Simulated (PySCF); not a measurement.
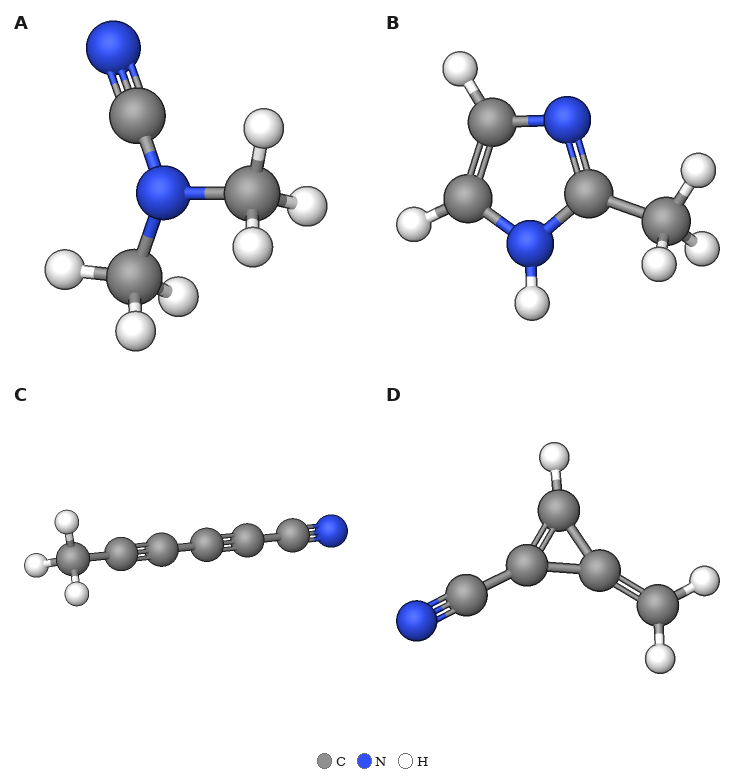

Source: calculation with PySCF.

Which panel belongs to which SMILES?
(1) C=C1C=C1C#N
(2) CC#CC#CC#N
(3) CN(C)C#N
(4) Cc1ncc[nH]1

Answer. A is (3), B is (4), C is (2), D is (1).

Timing: 4 timed runs behind this (inputs of 9 to 12 atoms) took 35 s to 2.5 min of wall time each, on one thread of various AMD EPYC and Intel Xeon processors. The hosts were shared with other jobs.
